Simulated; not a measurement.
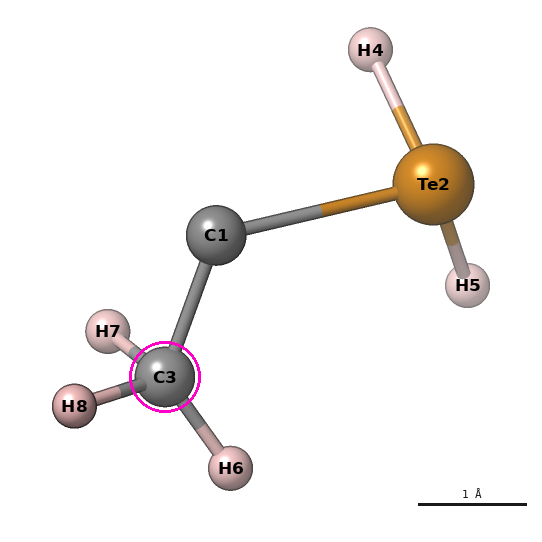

Orthographic view. Distant atoms are faded towards the background colour. State: charge +1, singlet. The computed structure is the end point of a PBE0-D4/def2-TZVP optimisation. No frequency run is at hand to confirm it as a minimum.

**Name the neighbours of the circled atom.**

The circled atom is C3; it is bonded to C1, H6, H7, H8.

**What is the shortest path along bonds from the circled atom to H5?**

C3–C1–Te2–H5, 3 bonds; through space the two are 3.42 Å apart.

**Of C3 and H7, which is nearer the viewer?**

C3; the bond to H7 points away from the viewer, so it looks shorter than its 1.14 Å.

The PBE0-D4/def2-TZVP run behind this (8 atoms in its input) took 25 s of wall time on 2 threads of Arm Neoverse V2. The host was shared, and the program was a development build.
